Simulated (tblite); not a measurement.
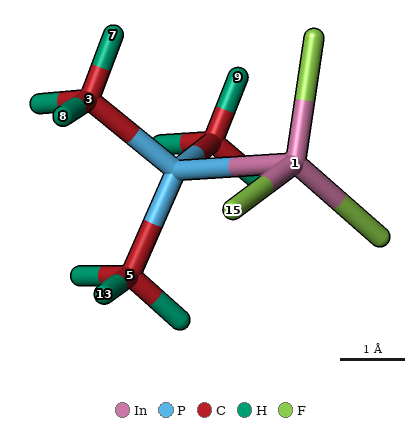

**Figure 1.** The input geometry (stick view, seen at a tilt; atoms are numbered from 1 in the order of the input). Sticks mark near contacts. Bond lengths as drawn: C–H 1.09 Å, C–P 1.82 Å, F–In 1.99 Å and In–P 2.59 Å.

# Geometry relaxation, with input and output: C₃H₉F₃InP

The run: geometry relaxation of C₃H₉F₃InP (In(PMe3)F3). Method and program: GFN1-xTB, R-SCC, ALPB solvent benzene (tblite 0.8.0).

The geometry comes from this level: GFN2-xTB.

### Input (script.py)
```python
import json
import numpy as np
from ase.io import read
from tblite.ase import TBLite
from ase.units import kcal, mol as mol_
from ase.units import Debye
from ase.optimize import BFGS

mol = read("start.xyz")
start = mol.get_positions()

mol.calc = TBLite(method="GFN1-xTB", solvation=("alpb", "benzene"), verbosity=0)
opt = BFGS(mol, trajectory="opt.traj", logfile="-")
done = opt.run(fmax=0.2, steps=400)
print("converged:", done, "after", opt.nsteps, "steps")
print(f"Energy: {mol.get_potential_energy() / (kcal / mol_):.6f} kcal/mol")
print(f"Dipole: {np.linalg.norm(mol.get_dipole_moment()) / Debye:.4f} D")
print("Charges:", np.round(mol.get_charges(), 4))
print("Final positions (angstrom):")
for a in mol:
    print(f"{a.symbol:<2} {a.x:12.6f} {a.y:12.6f} {a.z:12.6f}")
print(f"largest displacement {np.linalg.norm(mol.positions - start, axis=1).max():.4f} angstrom")
json.dump(dict(energy=mol.get_potential_energy(), forces=mol.get_forces().tolist(), dipole=mol.get_dipole_moment().tolist(), charges=mol.get_charges().tolist(),
               symbols=mol.get_chemical_symbols(), start=start.tolist(), final=mol.positions.tolist(), success=bool(done)), open("results.json", "w"))
```

### File start.xyz
```
17

In     0.022920     0.015110    -2.486220
P      0.003560    -0.006440     0.099460
C      0.685860     1.523090     0.808250
C     -1.676540    -0.170320     0.775730
C      0.972010    -1.371830     0.810100
H      0.656540     1.487280     1.897070
H      0.100080     2.368300     0.447160
H      1.713600     1.641810     0.466780
H     -2.282440     0.660290     0.414770
H     -2.112610    -1.101190     0.413920
H     -1.653250    -0.168400     1.865360
H      0.568730    -2.316170     0.445730
H      2.004920    -1.282520     0.473940
H      0.931250    -1.345060     1.898870
F      1.991220     0.010910    -2.780830
F     -0.954110     1.732960    -2.736330
F     -0.971760    -1.677830    -2.813780
```

Launched with:
```bash
python script.py
```

### The program's output
```
Step     Time          Energy          fmax
BFGS:    0 20:08:21     -840.379238        0.889392
BFGS:    1 20:08:21     -840.404327        0.501563
BFGS:    2 20:08:21     -840.454920        0.741475
BFGS:    3 20:08:21     -840.469273        0.703627
BFGS:    4 20:08:21     -840.491965        0.172264
converged: True after 4 steps
Energy: -19382.205304 kcal/mol
Dipole: 11.2645 D
Charges: [ 0.6984  0.1374 -0.0848 -0.0849 -0.0848  0.0617  0.073   0.072   0.0724
  0.0725  0.0617  0.072   0.0725  0.062  -0.4    -0.4011 -0.4   ]
Final positions (angstrom):
In     0.022571     0.014739    -2.448218
P      0.004232    -0.006570     0.060695
C      0.684882     1.520822     0.799650
C     -1.673867    -0.169996     0.767360
C      0.970930    -1.369916     0.801333
H      0.660879     1.496452     1.888658
H      0.109102     2.384128     0.465062
H      1.719323     1.658882     0.484146
H     -2.300954     0.656703     0.432469
H     -2.130917    -1.101211     0.431821
H     -1.663036    -0.169382     1.856845
H      0.580338    -2.330119     0.463411
H      2.013643    -1.298156     0.491082
H      0.937245    -1.352811     1.890276
F      1.901168     0.011724    -2.797913
F     -0.909887     1.654304    -2.756971
F     -0.925672    -1.599604    -2.829725
largest displacement 0.0926 angstrom
```

### Trajectory as extended XYZ (Å, eV, eV/Å), 5 frames, from step=0 to step=4
```
17
Properties=species:S:1:pos:R:3:forces:R:3 step=0 energy=-840.37924
In    0.0229    0.0151   -2.4862   -0.0065   0.0006   0.4881
P     0.0036   -0.0064    0.0995    0.0109   0.0058  -0.8893
C     0.6859    1.5231    0.8083    0.0041   0.0332   0.0112
C    -1.6765   -0.1703    0.7757   -0.0333  -0.0052   0.0148
C     0.9720   -1.3718    0.8101    0.0314  -0.0287   0.0105
H     0.6565    1.4873    1.8971    0.0493   0.1076  -0.0106
H     0.1001    2.3683    0.4472    0.0494   0.0783   0.1094
H     1.7136    1.6418    0.4668    0.0346   0.0885   0.1032
H    -2.2824    0.6603    0.4148   -0.0966  -0.0175   0.1061
H    -2.1126   -1.1012    0.4139   -0.0940   0.0016   0.1083
H    -1.6533   -0.1684    1.8654   -0.1171  -0.0117  -0.0153
H     0.5687   -2.3162    0.4457    0.0580  -0.0740   0.1056
H     2.0049   -1.2825    0.4739    0.0380  -0.0811   0.1057
H     0.9313   -1.3451    1.8989    0.0681  -0.0936  -0.0117
F     1.9912    0.0109   -2.7808   -0.5070   0.0037  -0.0755
F    -0.9541    1.7330   -2.7363    0.2513  -0.4486  -0.0925
F    -0.9718   -1.6778   -2.8138    0.2592   0.4410  -0.0680
17
Properties=species:S:1:pos:R:3:forces:R:3 step=1 energy=-840.40433
In    0.0228    0.0151   -2.4792   -0.0042  -0.0002   0.3281
P     0.0037   -0.0064    0.0868    0.0069   0.0008  -0.4897
C     0.6859    1.5236    0.8084   -0.0080  -0.0213  -0.0594
C    -1.6770   -0.1704    0.7759    0.0238   0.0032  -0.0584
C     0.9725   -1.3722    0.8103   -0.0120   0.0172  -0.0596
H     0.6572    1.4888    1.8969    0.0347   0.0761  -0.0093
H     0.1008    2.3694    0.4487    0.0448   0.0867   0.1008
H     1.7141    1.6431    0.4682    0.0327   0.0896   0.0983
H    -2.2838    0.6600    0.4163   -0.0989  -0.0163   0.0999
H    -2.1139   -1.1012    0.4155   -0.0974  -0.0031   0.1010
H    -1.6549   -0.1686    1.8651   -0.0825  -0.0083  -0.0105
H     0.5696   -2.3172    0.4472    0.0591  -0.0759   0.0996
H     2.0055   -1.2837    0.4754    0.0500  -0.0814   0.0968
H     0.9322   -1.3464    1.8987    0.0485  -0.0655  -0.0106
F     1.9840    0.0110   -2.7819   -0.4890   0.0038  -0.0721
F    -0.9505    1.7266   -2.7376    0.2414  -0.4304  -0.0896
F    -0.9681   -1.6715   -2.8148    0.2501   0.4251  -0.0654
17
Properties=species:S:1:pos:R:3:forces:R:3 step=2 energy=-840.45492
In    0.0225    0.0151   -2.4543    0.0048  -0.0045  -0.2415
P     0.0043   -0.0062    0.0477   -0.0065  -0.0089   0.7414
C     0.6855    1.5227    0.8051   -0.0257  -0.0777  -0.0993
C    -1.6760   -0.1703    0.7727    0.0851   0.0105  -0.1002
C     0.9721   -1.3716    0.8069   -0.0561   0.0695  -0.1019
H     0.6599    1.4945    1.8962   -0.0141  -0.0348  -0.0983
H     0.1040    2.3754    0.4559    0.0355   0.0735   0.0567
H     1.7164    1.6494    0.4752    0.0234   0.0742   0.0574
H    -2.2908    0.6589    0.4234   -0.0811  -0.0140   0.0576
H    -2.1208   -1.1013    0.4227   -0.0810  -0.0043   0.0573
H    -1.6611   -0.1692    1.8643    0.0400   0.0040  -0.0943
H     0.5737   -2.3225    0.4543    0.0511  -0.0616   0.0580
H     2.0088   -1.2894    0.4824    0.0466  -0.0673   0.0533
H     0.9359   -1.3513    1.8979   -0.0199   0.0326  -0.0978
F     1.9494    0.0112   -2.7870   -0.3437   0.0039  -0.0783
F    -0.9334    1.6961   -2.7440    0.1657  -0.2930  -0.0950
F    -0.9504   -1.6415   -2.8194    0.1760   0.2978  -0.0751
17
Properties=species:S:1:pos:R:3:forces:R:3 step=3 energy=-840.46927
In    0.0225    0.0150   -2.4513    0.0049  -0.0055  -0.2230
P     0.0043   -0.0063    0.0474   -0.0073  -0.0069   0.7036
C     0.6851    1.5217    0.8033   -0.0014  -0.0229  -0.0559
C    -1.6749   -0.1701    0.7710    0.0239   0.0040  -0.0573
C     0.9715   -1.3707    0.8051   -0.0203   0.0192  -0.0568
H     0.6603    1.4955    1.8945   -0.0201  -0.0480  -0.0855
H     0.1053    2.3778    0.4585    0.0320   0.0517   0.0400
H     1.7173    1.6519    0.4777    0.0101   0.0576   0.0409
H    -2.2935    0.6584    0.4259   -0.0590  -0.0175   0.0413
H    -2.1235   -1.1014    0.4252   -0.0606   0.0034   0.0410
H    -1.6622   -0.1693    1.8626    0.0544   0.0055  -0.0817
H     0.5754   -2.3247    0.4568    0.0440  -0.0409   0.0417
H     2.0102   -1.2917    0.4848    0.0296  -0.0539   0.0371
H     0.9365   -1.3521    1.8962   -0.0283   0.0440  -0.0861
F     1.9362    0.0114   -2.7894   -0.2529   0.0038  -0.0953
F    -0.9270    1.6846   -2.7469    0.1210  -0.2127  -0.1101
F    -0.9436   -1.6300   -2.8216    0.1300   0.2190  -0.0937
17
Properties=species:S:1:pos:R:3:forces:R:3 step=4 energy=-840.49197
In    0.0226    0.0147   -2.4482    0.0011  -0.0045   0.0844
P     0.0042   -0.0066    0.0607   -0.0046   0.0021   0.1367
C     0.6849    1.5208    0.7996    0.0510   0.1121   0.0758
C    -1.6739   -0.1700    0.7674   -0.1262  -0.0126   0.0756
C     0.9709   -1.3699    0.8013    0.0731  -0.1039   0.0775
H     0.6609    1.4965    1.8887   -0.0195  -0.0453   0.0248
H     0.1091    2.3841    0.4651    0.0110   0.0080  -0.0064
H     1.7193    1.6589    0.4842   -0.0003   0.0134  -0.0070
H    -2.3009    0.6567    0.4325   -0.0107  -0.0081  -0.0055
H    -2.1309   -1.1012    0.4318   -0.0125   0.0043  -0.0055
H    -1.6630   -0.1694    1.8568    0.0500   0.0053   0.0267
H     0.5803   -2.3301    0.4634    0.0131  -0.0056  -0.0058
H     2.0136   -1.2982    0.4911    0.0016  -0.0139  -0.0080
H     0.9372   -1.3528    1.8903   -0.0279   0.0403   0.0235
F     1.9012    0.0117   -2.7979    0.0406   0.0032  -0.1584
F    -0.9099    1.6543   -2.7570   -0.0211   0.0404  -0.1661
F    -0.9257   -1.5996   -2.8297   -0.0187  -0.0354  -0.1622
```

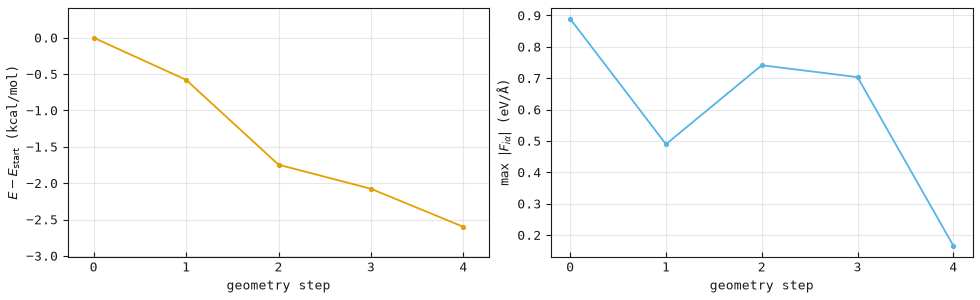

**Figure 2.** Progress of the relaxation, step by step (steps are counted from 0).

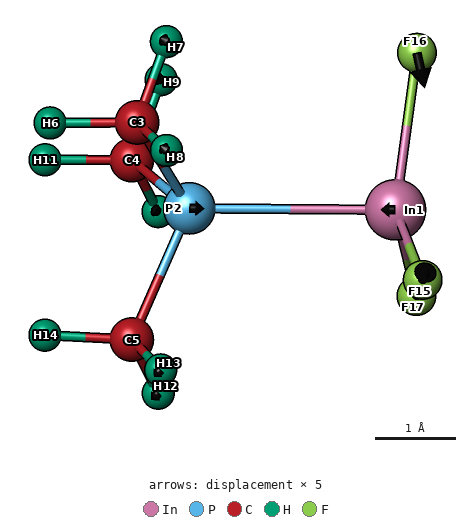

**Figure 3.** The starting structure with the displacements as black arrows, magnified 5 times (ball-and-stick view, seen on its broad side). The two geometries are laid on each other by the best rigid fit. The largest moves after the best rigid fit, 0.093 Å, are those of F16 and F17. Largest moves by element: F 0.093 Å, P 0.039 Å, In 0.038 Å, H 0.026 Å, C 0.009 Å. Among the contacts that change: In1–F15 1.990 → 1.911 Å, In1–P2 2.586 → 2.509 Å, P2–C3 1.819 → 1.828 Å. Among the angles that change: P2–In1–F16 97.4° → 99.5°, P2–In1–F15 98.9° → 101.0°. Over 4 geometry steps the energy falls by 2.60 kcal/mol. Largest force component: 0.89 eV/Å at the start, 0.17 eV/Å at the end. (Atoms are counted from 1 in the order of the input.)

### Key numbers

```tsv
quantity	value
outcome	converged
total energy	−30.887510 hartree
largest force	0.172 eV/Å
dipole moment	11.26 D
hardware	1 thread of Intel Xeon @ 2.50GHz (Skylake/Cascade Lake), 189 GiB of memory available, shared host
wall time	1.8 s
peak memory	0.11 GiB
```

### Notes

Settings chosen away from the usual ones: fmax. These settings are looser than, or depart from, a standard set-up, so the numbers are not reference values for this system.
